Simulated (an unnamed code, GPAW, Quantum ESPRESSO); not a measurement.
# Photoemission of a BP sheet with a substitutional Fe in every 18 sites, part 2 of 6

What would XPS and angle-resolved spectra of a BP sheet with a substitutional Fe in every 18 sites look like?

unnamed code, Quantum ESPRESSO 7.5 and GPAW 26.7.0; DFT, PBE, plane-wave PAW, default files, scalar-relativistic (the session's first sound run).

So far: The starting structure; The plain sheet.

## (3) Relaxing the atoms

System of this step: FeB9P8. The cell holds 18 atoms: 1 Fe, 9 B and 8 P. Cell: a = 9.630 Å, b = 9.630 Å, c = 14.619 Å, α = 90.0°, β = 90.0°, γ = 120.0°. It derives from BP. How the cell was made: modified sheet; atom substituted; group: Fe. Vacuum lies along c.

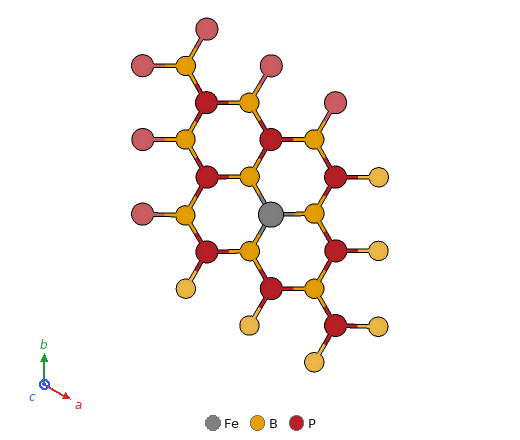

The cell of this step (iron grey, boron orange, phosphorus red). Some periodic images of atoms are drawn too.

Levels and vacuum steps follow bond lengths, so the atoms are relaxed first. A dipole correction cancels the field between unlike faces.

input.yaml

```yaml
crystal:
  lattice:
    - [9.63, 0.0, 0.0]
    - [-4.815, 8.3398246384, 0.0]
    - [0.0, 0.0, 14.6191390323]
  atoms:
    - { symbol: Fe, position: [0.555301525, 0.441836703, 0.521175633], spin: 3.0 }
    - { symbol: B, position: [0.78017624, 0.559051965, 0.482255384], spin: 0.3 }
    - { symbol: B, position: [0.780191661, 0.221818813, 0.482050345] }
    - { symbol: P, position: [0.220659176, 0.777161218, 0.481756738] }
    - { symbol: P, position: [0.889762571, 0.777551328, 0.48173358] }
    - { symbol: B, position: [0.111188184, 0.216685538, 0.481661252] }
    - { symbol: B, position: [0.444706229, 0.556849541, 0.481400894], spin: 0.3 }
    - { symbol: B, position: [0.112405082, 0.557926559, 0.481073904] }
    - { symbol: P, position: [0.222851342, 0.108448423, 0.481030407] }
    - { symbol: P, position: [0.555079381, 0.779114614, 0.480920326] }
    - { symbol: P, position: [0.890993189, 0.446984894, 0.4806405] }
    - { symbol: B, position: [0.44573722, 0.222999409, 0.480312093], spin: 0.3 }
    - { symbol: P, position: [0.224082021, 0.444846669, 0.480301527] }
    - { symbol: B, position: [0.113985855, 0.888945983, 0.48014855] }
    - { symbol: P, position: [0.889853265, 0.111601064, 0.479982637] }
    - { symbol: B, position: [0.77960522, 0.891552188, 0.479703352] }
    - { symbol: P, position: [0.556707421, 0.110639642, 0.479399763] }
    - { symbol: B, position: [0.443344392, 0.888227519, 0.478824367] }
magnetization:
  spin_polarized: true
kpoints:
  mp_grid: { grid: [3, 3, 1] }
scf:
  occupations: { method: fermi_dirac, width: 0.03 }
  n_extra_bands: 14
hamiltonian:
  xc: pbe
  pseudopotentials: { kind: paw }
output:
  forces: true
  write_potential: true
  volumetric_format: []
efield:
  axis: 3
  dipole_correction: true
relax:
  f_tol: 0.03
  max_steps: 45
```

Run with:

```sh
$ dft run input.yaml --threads 8 --pin off --max-ram 22528MiB --backend cpu --events-out ev --progress --plain --runs-dir out
```

Numbers of over 12 decimals in the logs are rounded to 6 here.

Log:

```text
Warning: the band count 56 (scf.n_extra_bands) hosts the net moment |M| = 3.9000 μB (N_el = 83) but caps the reachable moment at 2·n_bands − N_el = 29.0000 μB, below the 62 bands that the automatic rule leaves for it — a moment growing past the seed, or the majority channel's smearing tail, pins there with fewer empty majority states than that count leaves; raise or omit scf.n_extra_bands unless the cap is intended
[...]
Crystal: 18 atoms, lattice volume = 1174.100 Å³
Basis set: ecut = 420 eV, 22891 PW (Γ), exchange–correlation on 144×144×200 points (8 copies of the dense FFT grid, shifted against one another)
Bands: 56, of which v1, the nominal top of the filled ones, is band 42 counted from 1 (41 counted from 0)
Symmetry: 1 space group operations
k-points: 5 of 9 (time reversal used)
[...]
Starting moments: Σ|m| = 3.9 μB on 4 of 18 sites
[...]
SCF iter   1: F=—  HF=-11915.353545 eV  |F-HF|=—  |Δ(HF+E_count)|=         —  Δρ=2.04e-2 (↑1.89e-2 ↓2.04e-2)  dr2=2.21e1  dr2_m=3.21e-1  M=1.981 μB ∫|m|=3.257 μB  β_m=0.61  ethr=3.10e-3  p=0.000 e·Å  D=2.47e-7 V/Å  ΔV_dip=-0.00 eV  dr2_dipole=5.40e-2  V_vac-E_F(+/−)=6.15/6.15 eV  ⟨swp⟩=9.4  Hψ=3203  notcnv=0  defer=6
[...]
efield: sawtooth ramp at fractional position 0.9500 (placed from the atoms, in the widest stretch of the axis that holds none; the zero of the levels goes with the place), width 0.1000; the density the first Hamiltonian is built on has a dipole p = 0.000 e·Å; the dipole correction subtracts the counter field D = 2.47e-7 V/Å, which shifts the + side's vacuum level by -0.00 eV against the − side's; the planar-averaged density in the ramp window peaks in size at 1.9e-6 e/Å³
[...]
spin=Collinear: LDOS preconditioning applied to the charge; magnetization (m = ρ↑ − ρ↓) channel mixes plain (no charge-response kernel on spin).
SCF iter   2: F=—  HF=-11921.361411 eV  |F-HF|=—  |Δ(HF+E_count)|=    6.01e0  Δρ=1.25e-2 (↑1.24e-2 ↓1.25e-2)  dr2=1.03e1  dr2_m=1.04e-1  M=1.735 μB ∫|m|=3.419 μB  β_m=0.49  ethr=3.10e-3  p=0.048 e·Å  D=7.46e-3 V/Å  ΔV_dip=-0.11 eV  dr2_dipole=2.59e-2  V_vac-E_F(+/−)=5.59/5.70 eV  ⟨swp⟩=3.2  Hψ=1167  notcnv=0  defer=57
density mixer auto → msr1: a metal under ldos (density of states about μ 0.57 of a free-electron gas's, 110 screened modes)
SCF iter   3: F=—  HF=-11925.291425 eV  |F-HF|=—  |Δ(HF+E_count)|=    3.93e0  Δρ=5.23e-3 (↑5.23e-3 ↓4.69e-3)  dr2=2.35e0  dr2_m=4.68e-2  M=1.117 μB ∫|m|=3.728 μB  β_m=0.75  ethr=3.10e-3  p=0.134 e·Å  D=2.07e-2 V/Å  ΔV_dip=-0.30 eV  dr2_dipole=7.99e-4  V_vac-E_F(+/−)=4.67/4.97 eV  ⟨swp⟩=3.8  Hψ=1115  notcnv=0  defer=58
[...]
SCF iter  21: F=-11925.299745 eV  HF=-11925.299745 eV  |F-HF|=1.27e-7  |Δ(HF+E_count)|=   3.73e-6  Δρ=2.86e-5 (↑2.96e-6 ↓2.86e-5)  dr2=3.20e-6  dr2_m=2.36e-6  M=1.000 μB ∫|m|=2.793 μB  ethr=3.21e-9  p=0.173 e·Å  D=2.66e-2 V/Å  ΔV_dip=-0.39 eV  dr2_dipole=1.60e-8  V_vac-E_F(+/−)=4.58/4.97 eV  ⟨swp⟩=12.5  Hψ=4741  notcnv=0
SCF 1 converged in 21 iterations: F = -11925.299745 eV  dr2 = 3.20e-6
[...]
relax step   1: F+E_penalty+E_count = -11925.29974457 eV  Δ(F+E_penalty+E_count) = +0.000e0 eV  max|allowed force component| = 9.623e-1 eV/Å  Δτ_max = 0.0000 Å  (21 SCF iters, dr2 threshold 2.25e-5 eV, accepted)
[...]
Starting moments: Σ|m| = 3.9 μB on 4 of 18 sites; this step starts from the density that it was given
[...]
iter 1 solved again at ethr=1.95e-4 eV; its pass at ethr=3.10e-3 eV (dr2=1.62e-1 eV) is discarded
SCF iter   1: F=—  HF=-11925.312853 eV  |F-HF|=—  |Δ(HF+E_count)|=         —  Δρ=5.87e-3 (↑5.87e-3 ↓5.72e-3)  dr2=1.66e-1  dr2_m=3.08e-1  M=1.000 μB ∫|m|=2.720 μB  β_m=1.00  ethr=1.95e-4  p=0.173 e·Å  D=2.66e-2 V/Å  ΔV_dip=-0.39 eV  dr2_dipole=6.04e-5  V_vac-E_F(+/−)=4.60/4.99 eV  ⟨swp⟩=2.0  Hψ=2565  notcnv=0  defer=64
efield: sawtooth ramp at fractional position 0.9500 (handed on by an earlier solve), width 0.1000; the density the first Hamiltonian is built on has a dipole p = 0.173 e·Å; the dipole correction subtracts the counter field D = 2.66e-2 V/Å, which shifts the + side's vacuum level by -0.39 eV against the − side's; the planar-averaged density in the ramp window peaks in size at 1.7e-6 e/Å³
[...]
SCF iter   2: F=—  HF=-11925.453034 eV  |F-HF|=—  |Δ(HF+E_count)|=   1.40e-1  Δρ=1.55e-3 (↑1.41e-3 ↓1.55e-3)  dr2=5.82e-2  dr2_m=7.77e-4  M=1.000 μB ∫|m|=2.679 μB  β_m=0.31  ethr=1.95e-4  p=0.177 e·Å  D=2.73e-2 V/Å  ΔV_dip=-0.40 eV  dr2_dipole=4.89e-6  V_vac-E_F(+/−)=4.58/4.98 eV  ⟨swp⟩=2.6  Hψ=1078  notcnv=0  defer=64
[...]
SCF iter   8: F=-11925.459694 eV  HF=-11925.459715 eV  |F-HF|=2.05e-5  |Δ(HF+E_count)|=   2.04e-6  Δρ=5.13e-5 (↑1.55e-5 ↓5.13e-5)  dr2=3.50e-5  dr2_m=5.46e-6  M=1.000 μB ∫|m|=2.691 μB  ethr=6.97e-8  p=0.199 e·Å  D=3.07e-2 V/Å  ΔV_dip=-0.45 eV  dr2_dipole=6.23e-8  V_vac-E_F(+/−)=4.50/4.95 eV  ⟨swp⟩=11.4  Hψ=5144  notcnv=0
SCF 2 converged in 8 iterations: F = -11925.459694 eV  dr2 = 3.50e-5
relax step   2: F+E_penalty+E_count = -11925.45969411 eV  Δ(F+E_penalty+E_count) = -1.599e-1 eV  max|allowed force component| = 5.571e-1 eV/Å  Δτ_max = 0.1219 Å  (8 SCF iters, dr2 threshold 5.79e-5 eV, accepted)
SCF iter   1: F=—  HF=-11925.482250 eV  |F-HF|=—  |Δ(HF+E_count)|=         —  Δρ=3.51e-3 (↑3.51e-3 ↓3.45e-3)  dr2=1.30e-1  dr2_m=1.04e-1  M=0.999 μB ∫|m|=2.540 μB  β_m=1.00  ethr=1.23e-3  p=0.199 e·Å  D=3.07e-2 V/Å  ΔV_dip=-0.45 eV  dr2_dipole=2.70e-6  V_vac-E_F(+/−)=4.56/5.01 eV  ⟨swp⟩=5.7  Hψ=1663  notcnv=0  defer=55
[...]
SCF iter  13: F=-11925.516807 eV  HF=-11925.516808 eV  |F-HF|=6.55e-7  |Δ(HF+E_count)|=   1.69e-6  Δρ=1.50e-5 (↑3.79e-6 ↓1.50e-5)  dr2=1.83e-6  dr2_m=6.37e-7  M=1.000 μB ∫|m|=2.386 μB  ethr=3.32e-9  p=0.212 e·Å  D=3.27e-2 V/Å  ΔV_dip=-0.48 eV  dr2_dipole=7.52e-10  V_vac-E_F(+/−)=4.53/5.01 eV  ⟨swp⟩=9.6  Hψ=4532  notcnv=0
SCF 3 converged in 13 iterations: F = -11925.516807 eV  dr2 = 1.83e-6
relax step   3: F+E_penalty+E_count = -11925.51680685 eV  Δ(F+E_penalty+E_count) = -5.711e-2 eV  max|allowed force component| = 2.720e-1 eV/Å  Δτ_max = 0.0701 Å  (13 SCF iters, dr2 threshold 1.94e-5 eV, accepted)
[...]
relax step   4: F+E_penalty+E_count = -11925.52328398 eV  Δ(F+E_penalty+E_count) = -6.477e-3 eV  max|allowed force component| = 2.228e-2 eV/Å  Δτ_max = 0.0183 Å  (11 SCF iters, dr2 threshold 1.76e-5 eV, accepted)
[...]
SCF iter   6: F=-11925.523284 eV  HF=-11925.523284 eV  |F-HF|=6.15e-9  |Δ(HF+E_count)|=   8.72e-9  Δρ=1.50e-6 (↑4.54e-7 ↓1.50e-6)  dr2=1.43e-8  dr2_m=6.32e-9  M=1.000 μB ∫|m|=2.437 μB  ethr=2.02e-11  p=0.215 e·Å  D=3.31e-2 V/Å  ΔV_dip=-0.48 eV  dr2_dipole=1.24e-10  V_vac-E_F(+/−)=4.49/4.98 eV  ⟨swp⟩=7.1  Hψ=3589  notcnv=0
SCF 5 converged in 6 iterations: F = -11925.523284 eV  dr2 = 1.43e-8
relax step   5: F+E_penalty+E_count = -11925.52328442 eV  Δ(F+E_penalty+E_count) = -4.367e-7 eV  max|allowed force component| = 2.216e-2 eV/Å  Δτ_max = 0.0000 Å  (6 SCF iters, accepted)
NSCF: frozen V_eff on 5 k-points
the band table was solved once a step of the walk had ended and its energy, with any forces and stress, was formed, with the checks that follow a solve (3866 applications of the Hamiltonian). They found nothing against the state; the energy, forces and stress were not computed again (output.eigenvalues in the input reference)
WARN: The output density's exchange-correlation potential varies sharply where the density is thin. Do not read a vacuum level from v_tot or v_xc, or from such a field of the output density. On a cell that repeats whose density bears no net charge and no dipole along the vacuum's axis use v_es (v_loc + v_h of the components); under efield.dipole_correction with no amplitude use v_es + v_field, which holds any externa [...]
SCF converged after 6 iterations
Magnetization: 0.9998 μB (41.9999 up, 41.0001 down)
Absolute magnetization: 2.4376 μB (∫|ρ↑−ρ↓|, with the PAW one-centre terms)
[...]
Per-site moments (μB) at R_I (Å): [(1.255036, 0.795228), (-0.073592, 0.772613), (-0.019900, 0.763864), (0.00657708, 0.766689), (0.012420, 0.764875), (-0.019943, 0.763906), (-0.074621, 0.772430), (-0.014677, 0.766705), (0.014154, 0.765007), (0.011796, 0.764863), (0.013690, 0.765075), (-0.075584, 0.772328), (0.014690, 0.765185), (-0.014661, 0.766689), (0.0030425, 0.763864), (-0.019886, 0.763923), (0.012530, 0.764902), (-0.014672, 0.766695)]
Free energy (F): -11925.523284 eV
[...]
Internal energy: -11925.497446 eV  (E = F + TS)
E sigma→0 (E₀):  -11925.510365 eV
Entropy (-TS):   -0.025838 eV (-1.435 meV/atom)
Fermi energy:    -2.197690 eV
Dipole field:    D = 0.033142 V/Å  (p = 0.215043 e·Å, saw-weighted, corrected)
Work function:   Φ+ = 4.4930 eV   Φ− = 4.9775 eV
Levels:          The Fermi level and band energies are counted from a zero that moves with the ramp; work functions are not
[...]
--- Forces (eV/Å), atoms counted from 1 ---
  atom   1  Fe    -0.00673655     0.01187533    -0.01441826
  atom   2  B      0.01191108     0.00054458     0.01181785
  atom   3  B      0.00622970     0.00451758    -0.00056499
  atom   4  P      0.00021804    -0.00270133     0.00123671
  atom   5  P     -0.00135571    -0.01061736    -0.00354604
  atom   6  B     -0.00728242     0.00251100     0.00006523
  atom   7  B     -0.01160254    -0.00030436     0.02216703
  atom   8  B      0.00005476     0.00251174    -0.01006598
  atom   9  P      0.01718229     0.01000361    -0.00281996
  atom  10  P      0.00777729    -0.01624477    -0.00478358
  atom  11  P     -0.01317728     0.00198390    -0.00108348
  atom  12  B     -0.00063538    -0.02003877     0.02209363
  atom  13  P      0.01635918     0.00211142    -0.00084828
  atom  14  B      0.00514517    -0.00140909    -0.00769364
  atom  15  P      0.00108860    -0.00031162    -0.00253007
  atom  16  B      0.00185168     0.00639006    -0.00109498
  atom  17  P     -0.01604661     0.00640000    -0.00059590
  atom  18  B     -0.01098814     0.00274888    -0.00721640
  max |Σ_I F_I| component: 1.19e-4 eV/Å
--- Band table (eV; the first three rows and the last of 10) ---
  k-point 0 ↑: bands = [... 38 lower, -3.6443, -3.5201, -3.1070, -2.4134, -1.2069, -1.1912, -0.9923, -0.4192, ... 10 higher]
  k-point 1 ↑: bands = [... 38 lower, -3.5502, -3.5214, -3.1297, -2.9128, -1.7078, -1.1098, -0.8183, -0.4693, ... 10 higher]
  k-point 2 ↑: bands = [... 38 lower, -3.6016, -3.5260, -3.0887, -2.9429, -1.7076, -1.1159, -0.8192, -0.4681, ... 10 higher]
  k-point 4 ↓: bands = [... 38 lower, -3.1468, -2.7170, -2.2499, -2.1407, -1.4269, -0.8530, -0.7056, -0.3970, ... 10 higher]
--- Relaxed structure (5 steps of the walk, 5 accepted, 0 SCFs on fresh bases) ---
  F+E_penalty+E_count = -11925.52328442 eV   max|allowed force component| = 2.216e-2 eV/Å
  atoms:
    - { symbol: Fe, position: [0.555566, 0.443538, 0.534739] }
    - { symbol: B, position: [0.769304, 0.551058, 0.484363] }
    - { symbol: B, position: [0.778895, 0.222262, 0.478659] }
    - { symbol: P, position: [0.223239, 0.778027, 0.481080] }
    - { symbol: P, position: [0.887227, 0.775425, 0.480167] }
    - { symbol: B, position: [0.111876, 0.222305, 0.478779] }
    - { symbol: B, position: [0.450224, 0.551160, 0.483182] }
    - { symbol: B, position: [0.111738, 0.555160, 0.480701] }
    - { symbol: P, position: [0.225715, 0.113791, 0.479107] }
    - { symbol: P, position: [0.556581, 0.775496, 0.479442] }
    - { symbol: P, position: [0.887266, 0.444617, 0.480134] }
    - { symbol: B, position: [0.450079, 0.231609, 0.482080] }
    - { symbol: P, position: [0.225835, 0.444703, 0.479607] }
    - { symbol: B, position: [0.111613, 0.889260, 0.480265] }
    - { symbol: P, position: [0.889923, 0.111343, 0.474959] }
    - { symbol: B, position: [0.778887, 0.889384, 0.478775] }
    - { symbol: P, position: [0.556573, 0.113775, 0.478706] }
    - { symbol: B, position: [0.446089, 0.889327, 0.479624] }
```

The job ended after 2 min (8 threads of Arm Neoverse V1, shared host; peak memory 2.9 GiB).

The steps of the relaxation:

| step | energy less that of the first step (eV) | largest force component (eV/Å) |
| --- | --- | --- |
| 1 | 0.0000 | 0.9623 |
| 2 | -0.1599 | 0.5571 |
| 3 | -0.2171 | 0.2720 |
| 4 | -0.2235 | 0.0223 |
| 5 | -0.2235 | 0.0222 |

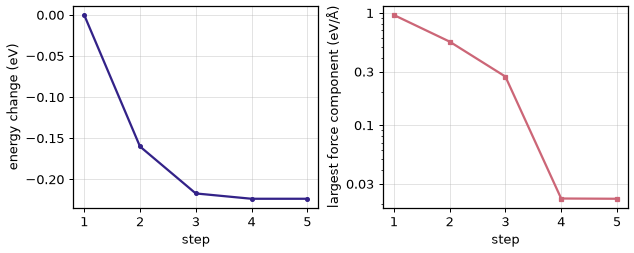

Energy and largest force along the relaxation.

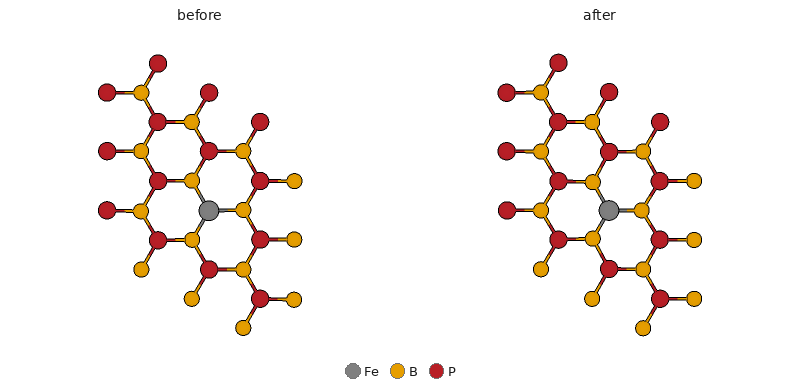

Before and after, at one scale.

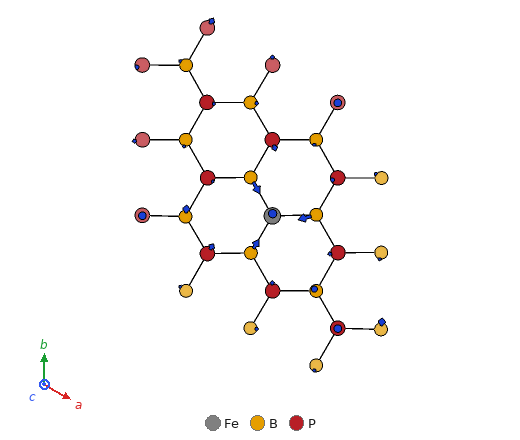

Displacements in the relaxation, exaggerated; the longest in the cell stands for 0.20 Å. Some periodic images of atoms are drawn too.

The atoms that moved most (Å):

| atom | dx | dy | dz | length |
| --- | --- | --- | --- | --- |
| Fe1 | -0.006 | 0.014 | 0.198 | 0.199 |
| B2 | -0.066 | -0.067 | 0.031 | 0.099 |
| B7 | 0.081 | -0.047 | 0.026 | 0.097 |
| B12 | 0.000 | 0.072 | 0.026 | 0.076 |
| P15 | 0.002 | -0.002 | -0.073 | 0.073 |
| B6 | -0.020 | 0.047 | -0.042 | 0.066 |
| P9 | 0.002 | 0.045 | -0.028 | 0.053 |
| B3 | -0.015 | 0.004 | -0.050 | 0.052 |

Numbers from this step:

| Item | Value |
| --- | --- |
| free energy | -11925.5233 eV |
| energy at zero smearing | -11925.5104 eV |
| smearing term TS | 0.02584 eV |
| Fermi energy | -2.198 eV |
| magnetization | 0.9998 μB |
| absolute magnetization | 2.438 μB |
| symmetry operations | 1 |
| work function, upper face | 4.493 eV |
| work function, lower face | 4.978 eV |

The relaxation ends 12 meV an atom lower, with a largest force component of 0.022 eV/Å.

(Continued in part 3 of 6.)

[Logs are printed without paths, hosts, clocks, repeated set-up lines and the standing remarks that a program may print on its own settings, such as how far it seeks lower states.]

[Hosts, paths, dates, database ids (printed as entryN), source tags and the programs' standing remarks are cut or masked in the printed files.]

[Maps of the electrostatic potential energy from the unnamed code leave out the sawtooth potential of an applied field or a dipole correction, so their vacuum need not be flat; work functions include it.]
